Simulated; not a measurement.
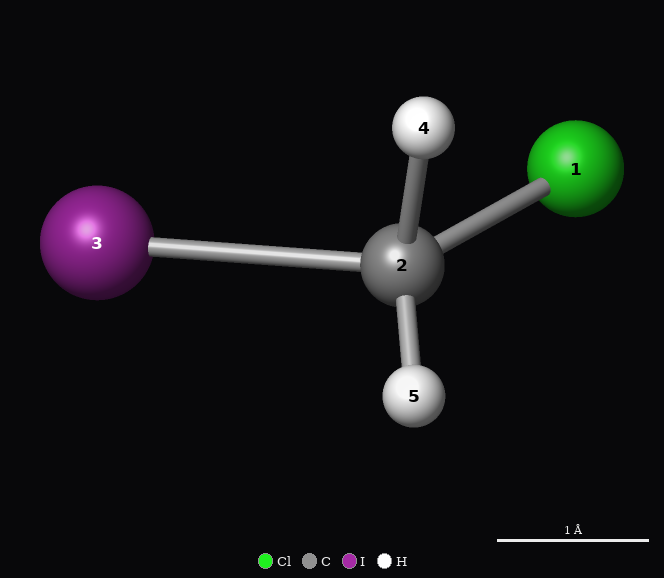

Source: calculation with the program.

Orthographic view with a scale bar. Geometry: atoms displaced at random (about 0.1 Å) from a stationary point of GFN2-xTB.

Reconstruct the coordinates (Å) as seen: x to the right, y up, z towards the viewer, origin at the mean of the atomic positions.

```xyz
5
CH2ClI
Cl   1.29   0.48  -1.03
C    0.13  -0.17   0.04
I   -1.90  -0.02  -0.60
H    0.27   0.75   1.00
H    0.21  -1.04   0.58
```

Timing: the run behind this (5 atoms in its input) took 39 s of wall time on 8 threads (processor not recorded). The program was a development build.
